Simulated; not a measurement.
# GaP: single-point calculation

- system: GaP (slab, 4 atoms in the cell)
- method: DFT, PBE, dispersion d3bj, paw_fr, spin-orbit coupling

The run did not end well.

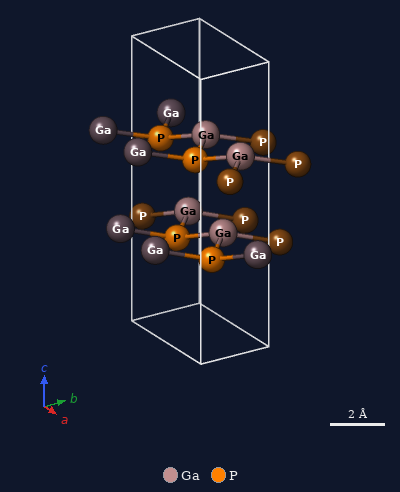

**Figure 1.** The structure (ball-and-stick view of the 2 × 1 repeat of the cell, with the vacuum cut short, seen slightly off an axis; neighbours outside the cell are drawn fainter). Near neighbours in the crystal (not all of them lie inside the picture): Ga has 3 P at 2.28 to 2.31 Å; P has 3 Ga at 2.28 to 2.31 Å.

### Input
```yaml
crystal:
  lattice:
    - [3.8812559077, 0.0, 0.0]
    - [-1.9406279538, 3.3612662146, 0.0]
    - [0.0, 0.0, 34.1806040247]
  atoms:
    - { symbol: Ga, position: [0.3333333334, 0.6666666667, 0.4584527789] }
    - { symbol: P, position: [0.6656902737, 0.3313805474, 0.4433129332] }
    - { symbol: Ga, position: [0.8333333334, 0.6666666667, 0.5559855412] }
    - { symbol: P, position: [0.1701362514, 0.3402725029, 0.5422487466] }
  periodic: [true, true, false]
basis:
  ecutwfc: 420
kpoints:
  mp_grid: { grid: [12, 12, 1] }
hamiltonian:
  xc: pbe
  dispersion: d3bj
  pseudopotentials: { kind: paw_fr }
scf:
  occupations: { method: cold, width: 0.05 }
output:
  forces: true
  eigenvalues: true
  stress: true
magnetization:
  noncollinear: true
  spin_orbit: true
```

Machine: 1 thread of AMD EPYC (Zen 5), 64 GiB of memory available, shared host.

Launched with:
```bash
dft run input.yaml --threads 1 --pin off --max-ram 2560MiB --backend cpu --events-out ev --progress --plain --runs-dir out
```

### Log
```
Engine: dft, x86_64-unknown-linux-gnu
Pseudopotentials: kind: paw_fr
Pseudopotential: Ga, paw_fr, valence charge 13, recommended cutoff 420 eV (normal), Ga.paw#standard-fr
Pseudopotential: P, paw_fr, valence charge 5, recommended cutoff 420 eV (normal), P.paw#standard-fr
Functional definition: PBE
  parameter kappa = 0.804
  parameter beta = 0.06672455060314922
  exchange = pbe_x(kappa = kappa, mu = beta*pi^2/3)
  correlation = pbe_c(beta = beta)
non-collinear run that drives no moment, with spin-orbit: no starting moment large enough to seed its density (crystal.atoms[].spin), no starting occupations that ask for one, no magnetisation constraint and no magnetic field, so the semilocal B_xc is pinned to zero
Crystal: 4 atoms, lattice volume = 445.918 Å³
Basis set: ecut = 420 eV, 8851 PW (Γ), exchange–correlation on 54×54×480 points (8 copies of the dense FFT grid, shifted against one another)
Bands: 44, of which v1, the nominal top of the filled ones, is band 36 counted from 1 (35 counted from 0)
Symmetry: 2 space group operations + 2 with time reversal
Magnetic group: BNS 8.33 (UNI 40), of the structure as read, at distance tolerance 7.6e-5 Å
k-points: 43 of 144 (time reversal used)
Projection manifold: j_resolved (fully-relativistic pseudo-atomic orbitals)
Non-local potential: Ga, projectors of the file, l = 0: 2, l = 1: 4, l = 2: 6, l = 3: 2
Non-local potential: P, projectors of the file, l = 0: 2, l = 1: 4, l = 2: 4
PAW form: soft (Blöchl's): semilocal exchange-correlation on the pseudo side does not see the compensation charge
PAW one-centre angular grid: Ga, 590 points (default); XC on 64 Gauss nodes
PAW one-centre angular grid: P, 110 points (default); XC on 64 Gauss nodes
Initial density: superposition of atomic densities (neutral atoms: chi_scale 0, normalization atom)
Initial wavefunctions: pseudopotential atomic-orbital guess
Functional: x = pbe(κ = 0.804, μ = 0.2195149727645171), c = pbe(β = 0.06672455060314922)
SCF iter   1: F=—  HF=-9079.304676 eV  |F-HF|=—  |Δ(HF+E_count)|=         —  Δρ=2.05e-2  dr2=4.33e0  dr2_m=0.00e0 (ungated)  ethr=3.10e-3  |M|=0.00e0 ∫|m|=0.00e0 μB  |m|>n=0.0e0 m-floor=0.0e0 τ_xc=0.0e0  β_m=0.30  ⟨swp⟩=13.6  Hψ=13322  notcnv=0
preconditioner: auto → Resta (q_TF=auto, 1.794 Å⁻¹)  ε∞=1.7  [insulator: Δε(μ)=1.613 eV  Ē_g=12.885 eV  σ=0.050 eV  W_gap=1.00  n_scr=18 (ndim 8)  ℏωp=10.6 eV  f_vac=0.752  D(μ)=-0.00/eV (n_scr^D=0)  ε∞_Penn≈1.7  vacuum switching on, ρ_ref=1.2e-2 e/Å³]
spin=Noncollinear: Resta preconditioning applied to the charge; magnetization (m_x, m_y, m_z) channels mix plain (no charge-response kernel on spin).
SCF iter   2: F=—  HF=-9078.544635 eV  |F-HF|=—  |Δ(HF+E_count)|=   7.60e-1  S|Δr|=    0.00e0  Δρ=1.16e-2  dr2=1.25e0  dr2_m=0.00e0 (ungated)  ethr=3.10e-3  |M|=0.00e0 ∫|m|=0.00e0 μB  |m|>n=0.0e0 m-floor=0.0e0 τ_xc=0.0e0  β_m=0.66  ⟨swp⟩=5.2  Hψ=4169  notcnv=0  defer=136
preconditioner: auto → LDOS  [insulator: Δε(μ)=0.128 eV  Ē_g=13.078 eV  σ=0.050 eV  W_gap=0.96  n_scr=18 (ndim 8)  ℏωp=10.6 eV  f_vac=0.756  D(μ)=0.20/eV (n_scr^D=2)  ε∞_Penn≈1.7  β→1.0]
spin=Noncollinear: LDOS preconditioning applied to the charge; magnetization (m_x, m_y, m_z) channels mix plain (no charge-response kernel on spin).
SCF iter   3: F=—  HF=-9078.359879 eV  |F-HF|=—  |Δ(HF+E_count)|=   1.85e-1  S|Δr|=    0.00e0  Δρ=4.20e-3  dr2=8.76e-2  dr2_m=0.00e0 (ungated)  ethr=3.10e-3  |M|=0.00e0 ∫|m|=0.00e0 μB  |m|>n=0.0e0 m-floor=0.0e0 τ_xc=0.0e0  β_m=0.68  ⟨swp⟩=3.5  Hψ=3206  notcnv=0  defer=112
SCF iter   4: F=—  HF=-9078.356071 eV  |F-HF|=—  |Δ(HF+E_count)|=   3.81e-3  S|Δr|=    0.00e0  Δρ=1.56e-3  dr2=1.93e-2  dr2_m=0.00e0 (ungated)  ethr=2.43e-4  |M|=0.00e0 ∫|m|=0.00e0 μB  |m|>n=0.0e0 m-floor=0.0e0 τ_xc=0.0e0  β_m=0.63  ⟨swp⟩=5.1  Hψ=4873  notcnv=0  defer=112
SCF iter   5: F=—  HF=-9078.350881 eV  |F-HF|=—  |Δ(HF+E_count)|=   5.19e-3  S|Δr|=    0.00e0  Δρ=7.02e-4  dr2=3.99e-3  dr2_m=0.00e0 (ungated)  ethr=5.36e-5  |M|=0.00e0 ∫|m|=0.00e0 μB  |m|>n=0.0e0 m-floor=0.0e0 τ_xc=0.0e0  β_m=0.55  ⟨swp⟩=2.3  Hψ=3648  notcnv=0  defer=112
SCF iter   6: F=—  HF=-9078.349980 eV  |F-HF|=—  |Δ(HF+E_count)|=   9.01e-4  S|Δr|=    0.00e0  Δρ=1.98e-4  dr2=3.50e-4  dr2_m=0.00e0 (ungated)  ethr=1.11e-5  |M|=0.00e0 ∫|m|=0.00e0 μB  |m|>n=0.0e0 m-floor=0.0e0 τ_xc=0.0e0  β_m=0.57  ⟨swp⟩=3.5  Hψ=3624  notcnv=0  defer=112
SCF iter   7: F=—  HF=-9078.350000 eV  |F-HF|=—  |Δ(HF+E_count)|=   2.00e-5  S|Δr|=    0.00e0  Δρ=6.33e-5  dr2=4.14e-5  dr2_m=0.00e0 (ungated)  ethr=9.72e-7  |M|=0.00e0 ∫|m|=0.00e0 μB  |m|>n=0.0e0 m-floor=0.0e0 τ_xc=0.0e0  β_m=0.55  ⟨swp⟩=3.0  Hψ=3653  notcnv=0  defer=112
SCF iter   8: F=—  HF=-9078.350027 eV  |F-HF|=—  |Δ(HF+E_count)|=   2.69e-5  S|Δr|=    0.00e0  Δρ=1.78e-5  dr2=4.52e-6  dr2_m=0.00e0 (ungated)  ethr=1.15e-7  |M|=0.00e0 ∫|m|=0.00e0 μB  |m|>n=0.0e0 m-floor=0.0e0 τ_xc=0.0e0  β_m=0.54  ⟨swp⟩=2.7  Hψ=4034  notcnv=0  defer=112
SCF iter   9: F=—  HF=-9078.350027 eV  |F-HF|=—  |Δ(HF+E_count)|=   6.36e-7  S|Δr|=    0.00e0  Δρ=5.64e-6  dr2=5.85e-7  dr2_m=0.00e0 (ungated)  ethr=1.26e-8  |M|=0.00e0 ∫|m|=0.00e0 μB  |m|>n=0.0e0 m-floor=0.0e0 τ_xc=0.0e0  β_m=0.64  ⟨swp⟩=2.7  Hψ=3585  notcnv=0  defer=112
```

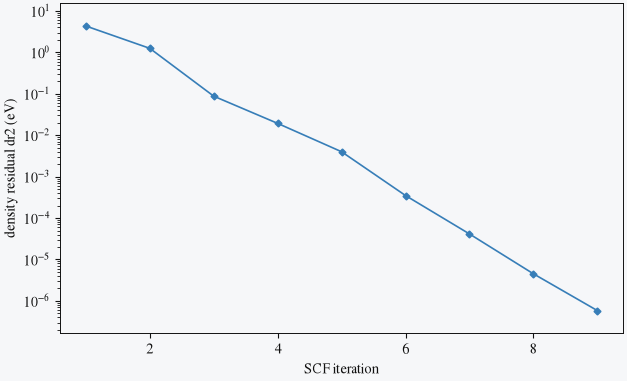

**Figure 2.** Convergence of the self-consistent field: density residual dr2 against the SCF iteration. The run ended after 9 iterations.

### Outcome

```json
{"quantity": "outcome", "value": "stopped at the time limit"}
{"quantity": "wall time", "value": "75 s"}
{"quantity": "peak memory", "value": "1.8 GiB"}
```

Settings chosen away from the usual ones: scf.occupations.method set to cold (from gaussian); scf.occupations.width set to 0.05 (from 0.02); hamiltonian.pseudopotentials set to {"kind": "paw_fr"}; magnetization set to {"noncollinear": true, "spin_orbit": true}. The run was cut off by its time limit, so the output is incomplete.
